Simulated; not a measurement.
# LuSb: how the settings move a single-point run

Aim: see which settings change the result for LuSb, by how much, and at what cost. The cell is built on a prototype (CsCl type) and needn't be the phase found in nature.

Method: reference: DFT, PBE, plane waves, PAW.

6 further runs of the same task are left out: 6 that didn't finish.

## Step 1: The starting structure

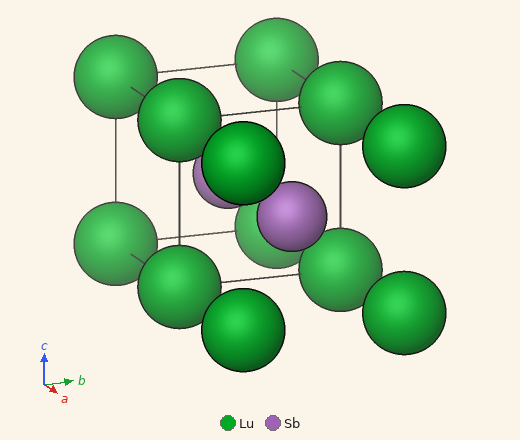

Start, viewed slightly off an axis; lutetium green, antimony purple. 2×1×1 cells are drawn. Atoms on the faces are drawn again on the opposite ones.

Structure file:

```
CELL_PARAMETERS angstrom
3.73115 0.00000 0.00000
0.00000 3.73115 0.00000
0.00000 0.00000 3.73115
ATOMIC_POSITIONS crystal
Lu 0.00000 0.00000 0.00000
Sb 0.50000 0.50000 0.50000
```

## Step 2: Reference

input.yaml reads:

```yaml
crystal:
  lattice:
    - [3.7311542711, 0.0, 0.0]
    - [0.0, 3.7311542711, 0.0]
    - [0.0, 0.0, 3.7311542711]
  atoms:
    - { symbol: Lu, position: [0.0, 0.0, 0.0] }
    - { symbol: Sb, position: [0.5, 0.5, 0.5] }
kpoints:
  mp_grid: { grid: [6, 6, 6] }
hamiltonian:
  xc: pbe
scf:
  occupations: { method: fermi_dirac, width: 0.02 }
  n_extra_bands: 4
output:
  forces: true
  stress: true
  eigenvalues: true
```

Started as:

```console
dft run input.yaml --threads 4 --pin off --max-ram 3686MiB --backend cpu --events-out ev --progress --plain --runs-dir out
```

What it wrote, shortened:

```text
Warning: RAYON_NUM_THREADS=4 ignored (pool sized by the plan → 4); use --threads N
scf.n_extra_bands = 4 over 20 filled bands (N_el = 40.0): the run solves 24 bands
[...]
Pseudopotentials: kind: paw
Pseudopotential: Lu, paw, valence charge 25, recommended cutoff 420 eV (normal), Lu.paw
Pseudopotential: Sb, paw, valence charge 15, recommended cutoff 420 eV (normal), Sb.paw
Functional definition: PBE
[...]
Crystal: 2 atoms, lattice volume = 51.943 Å³
Basis set: ecut = 420 eV, 1021 PW (Γ), exchange–correlation on 50×50×50 points (8 copies of the dense FFT grid, shifted against one another)
Bands: 24, of which v1, the nominal top of the filled ones, is band 20 counted from 1 (19 counted from 0)
Symmetry: 48 space group operations
Space group: Pm-3m (ITA 221), of the structure as read, at distance tolerance 3.7e-5 Å
k-points: 20 of 216
[...]
SCF iter   1: F=—  HF=-21218.189524 eV  |F-HF|=—  |Δ(HF+E_count)|=         —  Δρ=4.90e-3  dr2=2.36e-2  ethr=1.77e-3  ⟨swp⟩=5.8  Hψ=2266  notcnv=0
[...]
SCF iter  10: F=-21218.182077 eV  HF=-21218.182077 eV  |F-HF|=2.33e-9  |Δ(HF+E_count)|=   5.30e-8  Δρ=7.00e-7  dr2=1.42e-10  ethr=1.18e-11  ⟨swp⟩=5.8  Hψ=2120  notcnv=0
[...]
SCF converged after 10 iterations
Free energy (F): -21218.182077 eV
[...]
E sigma→0 (E₀):  -21218.179550 eV
Entropy (-TS):   -0.005054 eV (-2.527 meV/atom)
Fermi energy:    14.024168 eV
[...]
--- Forces (eV/Å), atoms counted from 1 ---
  atom   1  Lu    -0.00000000    -0.00000000    -0.00000000
  atom   2  Sb     0.00000000    -0.00000000     0.00000000
[...]
--- Stress (GPa, compression-positive) ---
        0.482395       0.000000       0.000000
        0.000000       0.482395       0.000000
       -0.000000       0.000000       0.482395
  P = ⅓ Tr σ = 0.4824 GPa (4.824 kbar)
--- Band table (eV; the first three rows and the last of 20) ---
  k-point 0: bands = ["-42.7159", "-14.4434", "-14.4434", "-14.4344", "-14.4344", "-14.4344", "-13.3403", "-13.3403", "-13.3403", "2.9216", "8.5256", "8.5256", "8.5256", "8.5311", "8.5311", "8.5311", "8.5493", "13.4812", "13.4812", "14.3769", "14.3769", "14.3769", "16.5272", "17.6661"]
[...]
```

Run time: 4.5 s. Hardware: 4 threads of an x86-64 CPU, shared host; peak memory 0.38 GiB.

## Step 3: Changed: mp_grid.grid [2, 2, 2]

input.yaml: that of step 2 with these lines changed.

```diff
@@ -9,3 +9,3 @@
 kpoints:
-  mp_grid: { grid: [6, 6, 6] }
+  mp_grid: { grid: [2, 2, 2] }
 hamiltonian:
```

Started as:

```console
dft run input.yaml --threads 4 --pin off --max-ram 3686MiB --backend cpu --events-out ev --progress --plain --runs-dir out
```

What it wrote, shortened:

```text
Warning: RAYON_NUM_THREADS=4 ignored (pool sized by the plan → 4); use --threads N
scf.n_extra_bands = 4 over 20 filled bands (N_el = 40.0): the run solves 24 bands
[...]
[... 4 set-up lines as earlier in the session ...]
[...]
Crystal: 2 atoms, lattice volume = 51.943 Å³
Basis set: ecut = 420 eV, 1021 PW (Γ), exchange–correlation on 50×50×50 points (8 copies of the dense FFT grid, shifted against one another)
Bands: 24, of which v1, the nominal top of the filled ones, is band 20 counted from 1 (19 counted from 0)
[... 2 set-up lines as earlier in the session ...]
k-points: 4 of 8
[...]
SCF iter   1: F=—  HF=-21218.039312 eV  |F-HF|=—  |Δ(HF+E_count)|=         —  Δρ=1.57e-2  dr2=3.64e-1  ethr=1.77e-3  ⟨swp⟩=5.2  Hψ=415  notcnv=0
[...]
SCF iter  10: F=-21217.967855 eV  HF=-21217.967855 eV  |F-HF|=6.88e-9  |Δ(HF+E_count)|=   3.90e-7  Δρ=4.69e-6  dr2=1.07e-8  ethr=2.50e-10  ⟨swp⟩=6.2  Hψ=602  notcnv=0
[...]
SCF converged after 10 iterations
Free energy (F): -21217.967855 eV
[...]
E sigma→0 (E₀):  -21217.963081 eV
Entropy (-TS):   -0.009548 eV (-4.774 meV/atom)
Fermi energy:    14.144561 eV
[...]
--- Forces (eV/Å), atoms counted from 1 ---
  atom   1  Lu    -0.00000000    -0.00000000     0.00000000
  atom   2  Sb     0.00000000    -0.00000000    -0.00000000
[...]
--- Stress (GPa, compression-positive) ---
       -4.417341      -0.000000       0.000000
        0.000000      -4.417341       0.000000
        0.000000       0.000000      -4.417341
  P = ⅓ Tr σ = -4.4173 GPa (-44.173 kbar)
--- Band table (eV) ---
[... band rows left out ...]
[...]
```

Run time: 2.9 s. Hardware: 4 threads of an x86-64 CPU, shared host; peak memory 0.34 GiB.

Changing the k-point mesh moves the energy by +107.1 meV/atom, and the pressure goes from 0.5 to -4.4 GPa. Sampling errors of the energy have no fixed sign. Cost: 2.9 s against 4.5 s.

## Step 4: Variant: occupations.method cold, occupations.width 0.2

input.yaml: that of step 2 with these lines changed.

```diff
@@ -13,3 +13,3 @@
 scf:
-  occupations: { method: fermi_dirac, width: 0.02 }
+  occupations: { method: cold, width: 0.2 }
   n_extra_bands: 4
```

Started as:

```console
dft run input.yaml --threads 4 --pin off --max-ram 3686MiB --backend cpu --events-out ev --progress --plain --runs-dir out
```

What it wrote, shortened:

```text
Warning: RAYON_NUM_THREADS=4 ignored (pool sized by the plan → 4); use --threads N
scf.n_extra_bands = 4 over 20 filled bands (N_el = 40.0): the run solves 24 bands
[...]
[... 4 set-up lines as earlier in the session ...]
[...]
Crystal: 2 atoms, lattice volume = 51.943 Å³
Basis set: ecut = 420 eV, 1021 PW (Γ), exchange–correlation on 50×50×50 points (8 copies of the dense FFT grid, shifted against one another)
Bands: 24, of which v1, the nominal top of the filled ones, is band 20 counted from 1 (19 counted from 0)
[... 2 set-up lines as earlier in the session ...]
k-points: 20 of 216
[...]
SCF iter  10: F=-21218.184834 eV  HF=-21218.184834 eV  |F-HF|=1.35e-9  |Δ(HF+E_count)|=   6.78e-8  S|Δr|=    0.00e0  Δρ=9.27e-7  dr2=2.35e-10  ethr=5.13e-11  ⟨swp⟩=6.0  Hψ=2179  notcnv=0
[...]
SCF converged after 10 iterations
Stability not checked: this state was not tested for a lower state beside it, because cold or Methfessel-Paxton smearing, or corrected tetrahedra, fill the levels in a way that the test cannot read (fill_not_monotonic; see scf.lower_state_search)
Free energy (F): -21218.184834 eV
[...]
E sigma→0 (E₀):  -21218.184295 eV
Entropy (-TS):   -0.001615 eV (-0.807 meV/atom)
Fermi energy:    14.031112 eV
[...]
--- Forces (eV/Å), atoms counted from 1 ---
  atom   1  Lu    -0.00000000     0.00000000     0.00000000
  atom   2  Sb     0.00000000     0.00000000     0.00000000
[...]
--- Stress (GPa, compression-positive) ---
        0.471626      -0.000000       0.000000
       -0.000000       0.471626       0.000000
        0.000000       0.000000       0.471626
  P = ⅓ Tr σ = 0.4716 GPa (4.716 kbar)
--- Band table (eV; the first three rows and the last of 20) ---
[... band rows left out ...]
[...]
```

It took 4.6 s on 4 threads of an x86-64 CPU, shared host; peak memory 0.37 GiB.

Changing the smearing moves the energy by -2.4 meV/atom (σ→0 values).

## Step 5: A further run, with the input changed

input.yaml: that of step 2 with these lines changed.

```diff
@@ -13,3 +13,3 @@
 scf:
-  occupations: { method: fermi_dirac, width: 0.02 }
+  occupations: { method: fixed }
   n_extra_bands: 4
```

Started as:

```console
dft run input.yaml --threads 4 --pin off --max-ram 3686MiB --backend cpu --events-out ev --progress --plain --runs-dir out
```

What it wrote, shortened:

```text
Warning: RAYON_NUM_THREADS=4 ignored (pool sized by the plan → 4); use --threads N
scf.n_extra_bands = 4 over 20 filled bands (N_el = 40.0): the run solves 24 bands
[...]
[... 4 set-up lines as earlier in the session ...]
[...]
Crystal: 2 atoms, lattice volume = 51.943 Å³
Basis set: ecut = 420 eV, 1021 PW (Γ), exchange–correlation on 50×50×50 points (8 copies of the dense FFT grid, shifted against one another)
Bands: 24, of which v1, the nominal top of the filled ones, is band 20 counted from 1 (19 counted from 0)
[... 2 set-up lines as earlier in the session ...]
k-points: 20 of 216
[...]
SCF iter   1: F=—  HF=-21218.130178 eV  |F-HF|=—  |Δ(HF+E_count)|=         —  Δρ=5.08e-3  dr2=2.65e-2  ethr=1.77e-3  ⟨swp⟩=5.0  Hψ=1893  notcnv=0  defer=25
[...]
SCF iter   9: F=-21218.120297 eV  HF=-21218.120297 eV  |F-HF|=1.82e-10  |Δ(HF+E_count)|=   5.46e-8  Δρ=5.68e-7  dr2=1.56e-10  ethr=5.84e-12  ⟨swp⟩=5.8  Hψ=2180  notcnv=0
WARN: a fill by count may have filled part of one level: at k-index 0 the highest filled band, 14.397481 eV, and the lowest empty band, 14.397481 eV, stand 1.776e-15 eV apart, within the solve's uncertainty, 3.162e-4 eV. If they are one level, whatever splits it, however little, can move [...]
SCF converged after 9 iterations
Free energy (F): -21218.120297 eV
[...]
E sigma→0 (E₀):  -21218.120297 eV
Fermi energy:    14.397481 eV
[...]
--- Forces (eV/Å), atoms counted from 1 ---
  atom   1  Lu    -0.00000000    -0.00000000    -0.00000000
  atom   2  Sb     0.00000000    -0.00000000    -0.00000000
[...]
--- Stress (GPa, compression-positive) ---
        0.577708       0.000000       0.000000
        0.000000       0.577708       0.000000
        0.000000       0.000000       0.577708
  P = ⅓ Tr σ = 0.5777 GPa (5.777 kbar)
--- Band table (eV; the first three rows and the last of 20) ---
[... band rows left out ...]
[...]
```

It took 4.6 s on 4 threads of an x86-64 CPU, shared host; peak memory 0.37 GiB.

## Step 6: Can this result be trusted?

The run converged and reported no error, with warnings (band overlap at count, metallic iterate, unresolved pair at count). Its log warns: «a fill by count may have filled part of one level: at k-index 0 the highest filled band, 14.397481 eV, and the lowest empty band, 14.397481 eV, stand 1.776e-15 eV apart ...»

Look at the input: scf.occupations.method is fixed; scf.occupations.width is missing. What could go wrong: fixed occupations where they can't hold. The run converged, but that does not make its result sound.

To undo it: set scf.occupations.method to fermi_dirac and scf.occupations.width to 0.02.

Changing the smearing moves the energy by +29.6 meV/atom (σ→0 values). Cost: 9 SCF cycles against 10.

## Step 7: Changed: mp_grid.grid [3, 3, 3]

input.yaml: that of step 2 with these lines changed.

```diff
@@ -9,3 +9,3 @@
 kpoints:
-  mp_grid: { grid: [6, 6, 6] }
+  mp_grid: { grid: [3, 3, 3] }
 hamiltonian:
```

Started as:

```console
dft run input.yaml --threads 4 --pin off --max-ram 3686MiB --backend cpu --events-out ev --progress --plain --runs-dir out
```

What it wrote, shortened:

```text
Warning: RAYON_NUM_THREADS=4 ignored (pool sized by the plan → 4); use --threads N
scf.n_extra_bands = 4 over 20 filled bands (N_el = 40.0): the run solves 24 bands
[...]
[... 4 set-up lines as earlier in the session ...]
[...]
Crystal: 2 atoms, lattice volume = 51.943 Å³
Basis set: ecut = 420 eV, 1021 PW (Γ), exchange–correlation on 50×50×50 points (8 copies of the dense FFT grid, shifted against one another)
Bands: 24, of which v1, the nominal top of the filled ones, is band 20 counted from 1 (19 counted from 0)
[... 2 set-up lines as earlier in the session ...]
k-points: 4 of 27
[...]
SCF iter   1: F=—  HF=-21217.814126 eV  |F-HF|=—  |Δ(HF+E_count)|=         —  Δρ=1.27e-2  dr2=1.94e-1  ethr=1.77e-3  ⟨swp⟩=6.2  Hψ=462  notcnv=0
[...]
SCF iter   9: F=-21217.784157 eV  HF=-21217.784157 eV  |F-HF|=6.66e-10  |Δ(HF+E_count)|=   1.15e-7  Δρ=2.54e-6  dr2=2.31e-9  ethr=2.50e-10  ⟨swp⟩=6.8  Hψ=540  notcnv=0
[...]
SCF converged after 9 iterations
Free energy (F): -21217.784157 eV
[...]
E sigma→0 (E₀):  -21217.774313 eV
Entropy (-TS):   -0.019687 eV (-9.844 meV/atom)
Fermi energy:    14.304317 eV
[...]
--- Forces (eV/Å), atoms counted from 1 ---
  atom   1  Lu     0.00000000     0.00000000     0.00000000
  atom   2  Sb     0.00000000    -0.00000000     0.00000000
[...]
--- Stress (GPa, compression-positive) ---
       -1.638246      -0.000000       0.000000
       -0.000000      -1.638246       0.000000
        0.000000       0.000000      -1.638246
  P = ⅓ Tr σ = -1.6382 GPa (-16.382 kbar)
--- Band table (eV) ---
[... band rows left out ...]
[...]
```

Wall time 3.2 s (4 threads of an x86-64 CPU, shared host); peak memory 0.34 GiB.

Changing the k-point mesh moves the energy by +199.0 meV/atom, and the pressure goes from 0.5 to -1.6 GPa. The energy is not variational in the mesh, so the sign tells nothing.

## Step 8: Changing settings: occupations.method tetrahedron, width left out

input.yaml: that of step 2 with these lines changed.

```diff
@@ -13,3 +13,3 @@
 scf:
-  occupations: { method: fermi_dirac, width: 0.02 }
+  occupations: { method: tetrahedron }
   n_extra_bands: 4
```

Started as:

```console
dft run input.yaml --threads 4 --pin off --max-ram 3686MiB --backend cpu --events-out ev --progress --plain --runs-dir out
```

What it wrote, shortened:

```text
Warning: output.forces, output.stress, relax.cell or npt_langevin: where a Kohn–Sham band that disperses or a degenerate level is filled in part under the method tetrahedron, the forces or the stress that this run publishes need not agree with its energy (scf.occupations.method in the [...]
Warning: RAYON_NUM_THREADS=4 ignored (pool sized by the plan → 4); use --threads N
scf.n_extra_bands = 4 over 20 filled bands (N_el = 40.0): the run solves 24 bands
[...]
[... 4 set-up lines as earlier in the session ...]
[...]
Crystal: 2 atoms, lattice volume = 51.943 Å³
Basis set: ecut = 420 eV, 1021 PW (Γ), exchange–correlation on 50×50×50 points (8 copies of the dense FFT grid, shifted against one another)
Bands: 24, of which v1, the nominal top of the filled ones, is band 20 counted from 1 (19 counted from 0)
[... 1 set-up line as earlier in the session ...]
[...]
k-points: 20 of 216
[...]
SCF iter   1: F=—  HF=-21218.190422 eV  |F-HF|=—  |Δ(HF+E_count)|=         —  Δρ=5.82e-3  dr2=3.59e-2  ethr=1.77e-3  ⟨swp⟩=5.8  Hψ=2274  notcnv=0
[...]
SCF iter  10: F=-21218.183190 eV  HF=-21218.183190 eV  |F-HF|=9.09e-11  |Δ(HF+E_count)|=   3.33e-7  Δρ=5.02e-7  dr2=1.32e-10  ethr=2.97e-12  ⟨swp⟩=5.1  Hψ=1903  notcnv=0
[...]
SCF converged after 10 iterations
Stability not checked: this state was not tested for a lower state beside it, because cold or Methfessel-Paxton smearing, or corrected tetrahedra, fill the levels in a way that the test cannot read (fill_not_monotonic; see scf.lower_state_search)
Free energy (F): -21218.183190 eV
[...]
E sigma→0 (E₀):  -21218.183190 eV
Entropy (-TS):   -0.002190 eV (-1.095 meV/atom)
Fermi energy:    14.053949 eV
[...]
--- Forces (eV/Å), atoms counted from 1 ---
  atom   1  Lu    -0.00000000     0.00000000     0.00000000
  atom   2  Sb     0.00000000    -0.00000000    -0.00000000
[...]
--- Stress (GPa, compression-positive) ---
        0.512688       0.000000       0.000000
        0.000000       0.512688       0.000000
       -0.000000       0.000000       0.512688
  P = ⅓ Tr σ = 0.5127 GPa (5.127 kbar)
--- Band table (eV; the first three rows and the last of 20) ---
[... band rows left out ...]
[...]
```

Wall time 3.7 s (4 threads of an x86-64 CPU, shared host); peak memory 0.37 GiB.

Changing the smearing moves the energy by -1.8 meV/atom (σ→0 values).

## Step 9: Changed: preconditioner kerker

input.yaml: that of step 2 with these lines changed.

```diff
@@ -15,2 +15,3 @@
   n_extra_bands: 4
+  mixing: { preconditioner: kerker }
 output:
```

Started as:

```console
dft run input.yaml --threads 4 --pin off --max-ram 3686MiB --backend cpu --events-out ev --progress --plain --runs-dir out
```

What it wrote, shortened:

```text
Warning: RAYON_NUM_THREADS=4 ignored (pool sized by the plan → 4); use --threads N
scf.n_extra_bands = 4 over 20 filled bands (N_el = 40.0): the run solves 24 bands
[...]
[... 4 set-up lines as earlier in the session ...]
[...]
Crystal: 2 atoms, lattice volume = 51.943 Å³
Basis set: ecut = 420 eV, 1021 PW (Γ), exchange–correlation on 50×50×50 points (8 copies of the dense FFT grid, shifted against one another)
Bands: 24, of which v1, the nominal top of the filled ones, is band 20 counted from 1 (19 counted from 0)
[... 2 set-up lines as earlier in the session ...]
k-points: 20 of 216
[...]
SCF iter   1: F=—  HF=-21218.189524 eV  |F-HF|=—  |Δ(HF+E_count)|=         —  Δρ=4.90e-3  dr2=2.36e-2  ethr=1.77e-3  ⟨swp⟩=5.8  Hψ=2266  notcnv=0
[...]
SCF iter  10: F=-21218.182077 eV  HF=-21218.182077 eV  |F-HF|=2.33e-9  |Δ(HF+E_count)|=   5.30e-8  Δρ=7.00e-7  dr2=1.42e-10  ethr=1.18e-11  ⟨swp⟩=5.8  Hψ=2120  notcnv=0
[...]
SCF converged after 10 iterations
Free energy (F): -21218.182077 eV
[...]
E sigma→0 (E₀):  -21218.179550 eV
Entropy (-TS):   -0.005054 eV (-2.527 meV/atom)
Fermi energy:    14.024168 eV
[...]
--- Forces (eV/Å), atoms counted from 1 ---
  atom   1  Lu    -0.00000000    -0.00000000    -0.00000000
  atom   2  Sb     0.00000000    -0.00000000     0.00000000
[...]
--- Stress (GPa, compression-positive) ---
        0.482395       0.000000       0.000000
        0.000000       0.482395       0.000000
       -0.000000       0.000000       0.482395
  P = ⅓ Tr σ = 0.4824 GPa (4.824 kbar)
--- Band table (eV; the first three rows and the last of 20) ---
[... band rows left out ...]
[...]
```

Run time: 4.8 s. Hardware: 4 threads of an x86-64 CPU, shared host; peak memory 0.37 GiB.

Energy and cycle count are those of the reference, so the change (mixing) left the result and the number of cycles as they were.

## Step 10: Comparison

```csv
run,ending,energy change,pressure (GPa),gap (eV),force (eV/Å),cycles,time
reference,converged,0,0.5,0.00,0.00,10,4.5 s
"1: mp_grid.grid [2, 2, 2]",converged,+107.1 meV/atom,-4.4,0.00,0.00,10,2.9 s
"2: occupations.method cold, occupations.width 0.2",converged,-2.4 meV/atom (σ→0),0.5,0.00,0.00,10,4.6 s
"3: occupations.method fixed, width left out",converged,+29.6 meV/atom (σ→0),0.6,0.00,0.00,9,4.6 s
"4: mp_grid.grid [3, 3, 3]",converged,+199.0 meV/atom,-1.6,0.00,0.00,9,3.2 s
"5: occupations.method tetrahedron, width left out",converged,-1.8 meV/atom (σ→0),0.5,0.00,0.00,10,3.7 s
6: preconditioner kerker,converged,0.0 meV/atom,0.5,0.00,0.00,10,4.8 s
```

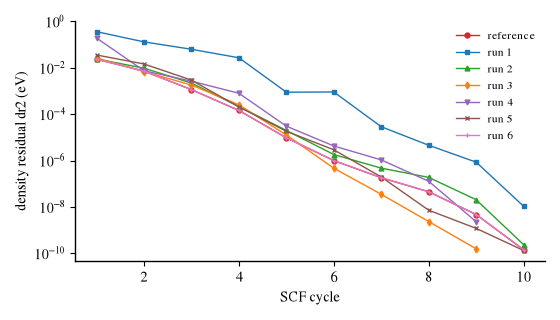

Residual by cycle in the longest SCF loop of each run; runs are numbered as in the table.

What this shows: Run 3 forced a fixed filling on bands that overlap, as the log warns, so it is not on the ground state.
